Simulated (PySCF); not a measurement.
```tsv
atom	x (Å)	y (Å)	z (Å)
Si	1.9817	-0.4025	0.3036
H	3.4187	-0.6915	0.5214
S	0.9274	-1.5105	1.8087
Si	-1.1174	-1.0169	1.3847
H	-1.9258	-1.7526	2.3848
S	-1.5481	1.0620	1.6972
Si	-0.3316	2.0053	0.2021
H	-0.5683	3.4608	0.3454
S	1.7685	1.7200	0.5321
S	-0.9350	1.5079	-1.7958
Si	-0.5388	-0.5988	-1.8785
H	-0.9271	-1.0310	-3.2414
S	1.5458	-1.0686	-1.6889
S	-1.7695	-1.7275	-0.5320
```

Geometry: PBE0-D3(BJ)/def2-SVP.

The calculation used PBE0/def2-SVPD, SCF density, gas phase in PySCF.

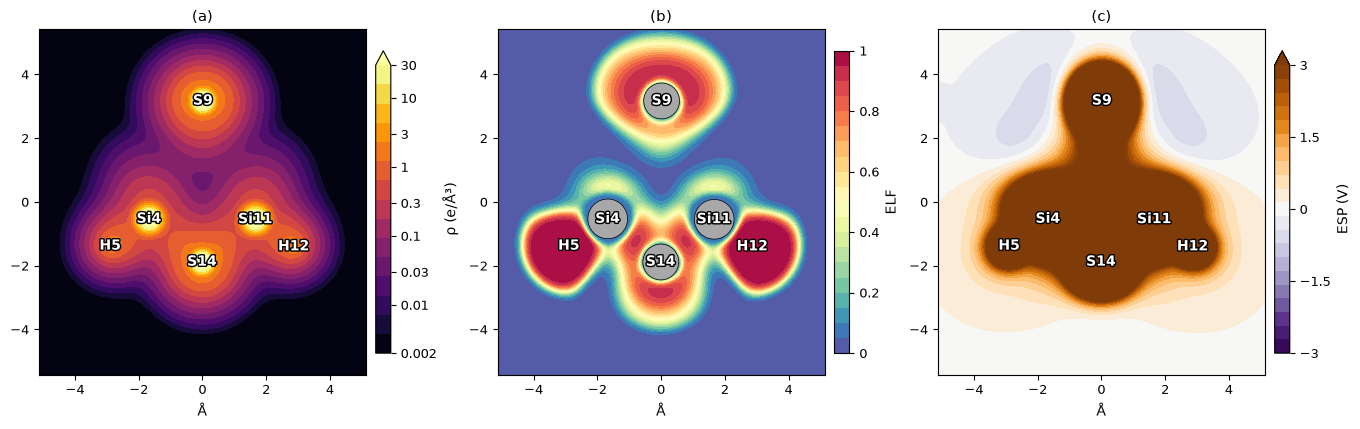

H4S6Si4. (a) electron density; (b) electron localisation function; (c) molecular electrostatic potential on the plane of atoms H5, Si4 and S14. Grey discs cover the atomic cores in the ELF map.

### Interpret the plot.

- The plane passes through Si, H and S nuclei.
- Si–S (2.15 Å): the density is about 0.8 e/Å³ at the midpoint; the ELF peaks at about 0.90 between the atoms; localised, covalent bonding.
- Si–H (1.48 Å): ρ at the midpoint is about 0.8 e/Å³; the ELF climbs to about 1 towards the hydrogen, as it does in any bond to H.
- The ELF also peaks beside S14 and S9, away from the bonds: lone-pair regions.
- Outside the dense part of the molecule the potential is most negative (−0.6 V) near S9 and S14.

Timing: the TDDFT PBE0/def2-SVPD run behind this (14 atoms in its input) took 65 s on 2 threads of Intel Xeon Platinum 8581C, with a peak memory of 1.8 GiB. The host was shared, so the time is rough.
